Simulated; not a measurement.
Run report: Ge2N, geometry relaxation (part 1 of 3)

Ge2N (slab, 3 atoms in the cell), computed with DFT PBE+D3(BJ), scalar-relativistic, plane waves, PAW, PAW set soft_1, spin-polarised.

The input holds or restrains some coordinates. Forces given for the steps count only the free coordinates. Figures and captions count atoms from 1; the log counts them from 0 in places.

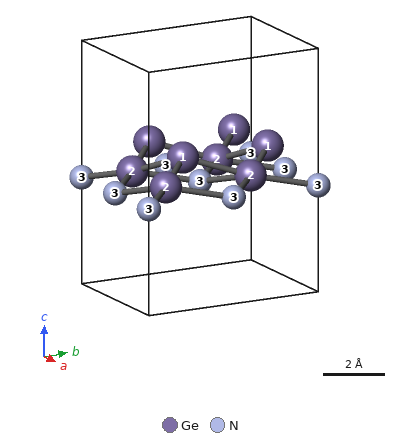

Figure 1. The input geometry (ball-and-stick view of the 2 × 2 repeat of the cell, with the vacuum cut short, seen slightly off an axis; atoms are numbered from 1 in the order of the input). An atom can appear more than once, as a periodic image.

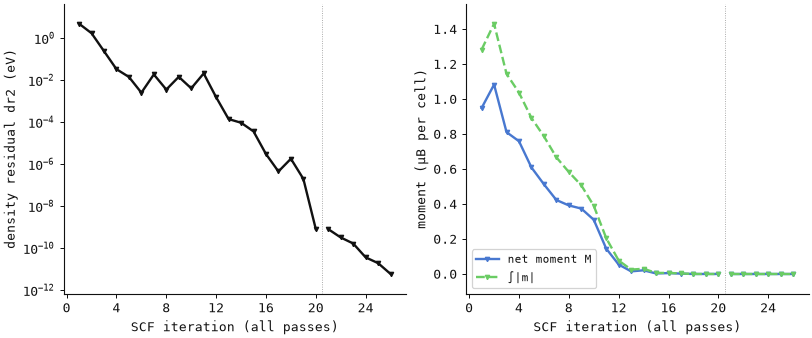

Figure 2. Convergence of the self-consistent field: density residual dr2 and magnetic moment against the SCF iteration. The dotted lines part the SCF passes of the relaxation: geometry steps, rejected trials and re-solves on a re-selected basis. The passes take 20 and 6 iterations. The net moment goes from 0.9 to 0.0 μB per cell, and ∫|m| falls to zero.

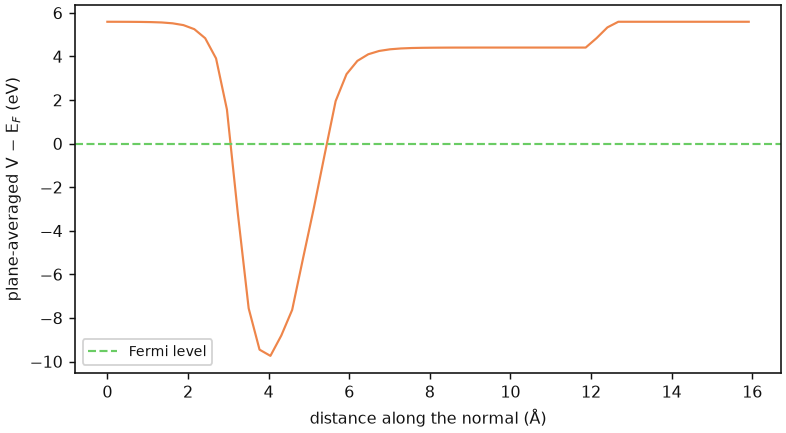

Figure 3. Plane average of the electrostatic potential energy of an electron across the cell, from the Fermi level. The vacuum level lies 4.41 eV above the Fermi level on the upper side and 5.59 eV on the lower.

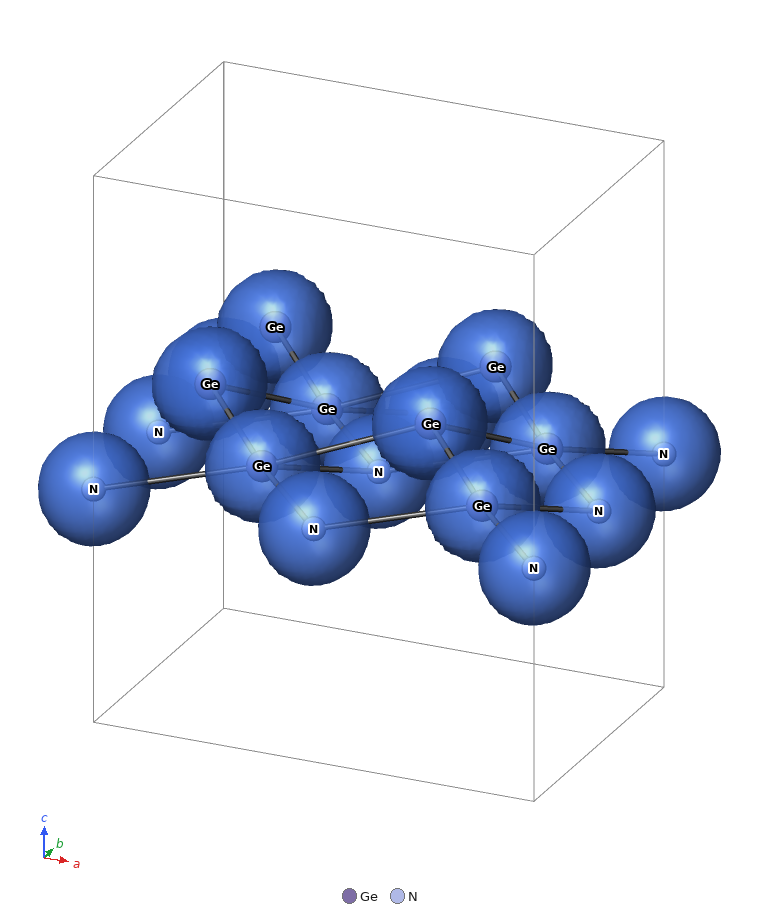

Figure 4. Isosurface of the valence pseudo-density at 0.8 e/Å³ (blue), seen slightly off an axis. Sticks mark near contacts. At this value the density breaks into separate islands; it holds about 70 % of the electrons treated as valence (semicore included). It is pinched off along the Ge–N (2.36 Å) and Ge–Ge (2.42 Å) contacts. On the grid the lowest density along these lines, outside the cores, is 0.36 e/Å³ (Ge–N, 2.36 Å) and 0.46 e/Å³ (Ge–Ge, 2.42 Å). Core electrons are frozen (PAW), so the fields are smoothed inside the atomic spheres.

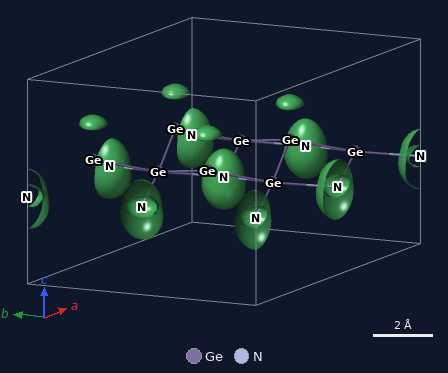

Figure 5. Isosurface of the ELF at 0.75 (green), seen at an oblique angle. Only the valence region is drawn (cores and ρ < 0.01 e/Å³ removed). Sticks mark near contacts. Along the contacts the grid gives the following. Ge–N (2.36 Å): the ELF peaks at about 0.80 in the valence shell of N, 0.6 Å from its nucleus, and drops to about 0.35 between the two atoms. Ge–Ge (2.42 Å): the ELF peaks at about 0.60 between the atoms.

The input that produced these results follows, with the program's output.

### The input
```yaml
crystal:
  lattice:
    - [4.0226895311, 0.0, 0.0]
    - [-2.0113447656, 3.4837513255, 0.0]
    - [0.0, 0.0, 16.1842610258]
  atoms:
    - { symbol: Ge, position: [0.3333333333, 0.6666666667, 0.2894331115] }
    - { symbol: Ge, position: [0.6666666667, 0.3333333333, 0.2471537004] }
    - { symbol: "N", position: [1.0, 1.0, 0.2213877635], spin: 3.0 }
basis:
  ecutwfc: 420
kpoints:
  mp_grid: { grid: [9, 9, 1] }
hamiltonian:
  xc: pbe
  pseudopotentials: { kind: paw, paw: { folder: soft_1 } }
  dispersion: d3bj
scf:
  occupations: { method: gaussian, width: 0.1 }
output:
  forces: true
  eigenvalues: true
  populations: true
  write_density: true
  write_potential: true
  elf: true
  volumetric_format: npy
magnetization:
  spin_polarized: true
relax:
  adjacent_minimum: "off"
  f_tol: 0.025
  max_steps: 16
  constraints: [{ sites: [0, 1] }, { sites: [2], fix: xy }]
efield:
  axis: 3
  dipole_correction: true
  ramp_width: 0.04
```

Launch command:
```bash
dft run input.yaml --threads 1 --pin off --max-ram 3072MiB --backend cpu --events-out ev --progress --plain --runs-dir out
```

### Log
```
Engine: dft, aarch64-unknown-linux-gnu
Pseudopotentials: kind: paw
Pseudopotential: Ge, paw, valence charge 14, recommended cutoff 420 eV (normal), [file]
Pseudopotential: N, paw, valence charge 5, recommended cutoff 420 eV (normal), [file]
Functional definition: PBE
  parameter kappa = 0.804
  parameter beta = 0.06672455060314922
  exchange = pbe_x(kappa = kappa, mu = beta*pi^2/3)
  correlation = pbe_c(beta = beta)
Crystal: 3 atoms, lattice volume = 226.807 Å³
Basis set: ecut = 420 eV, 4447 PW (Γ), exchange–correlation on 54×54×240 points (8 copies of the dense FFT grid, shifted against one another)
Bands: 22, of which v1, the nominal top of the filled ones, is band 17 counted from 1 (16 counted from 0)
Symmetry: 6 space group operations
k-points: 12 of 81 (time reversal used)
Non-local potential: Ge, projectors of the file, l = 0: 2, l = 1: 2, l = 2: 3, l = 3: 1
Non-local potential: N, projectors of the file, l = 0: 2, l = 1: 2, l = 2: 1
PAW form: soft (Blöchl's): semilocal exchange-correlation on the pseudo side does not see the compensation charge
PAW one-centre angular grid: Ge, 590 points (default); XC on 64 Gauss nodes
PAW one-centre angular grid: N, 110 points (default); XC on 64 Gauss nodes
Initial density: superposition of atomic densities (neutral atoms: chi_scale 0, normalization atom)
Starting moments: Σ|m| = 3 μB on 1 of 3 sites
Initial wavefunctions: pseudopotential atomic-orbital guess
Functional: x = pbe(κ = 0.804, μ = 0.2195149727645171), c = pbe(β = 0.06672455060314922)
```

Run time: the PBE+D3(BJ) relaxation behind this (3 atoms in its input) took 50 s (wall time) on one thread of Arm Neoverse V1, with a peak memory of 0.44 GiB. The host was shared, so the time is rough. The program was a development build.
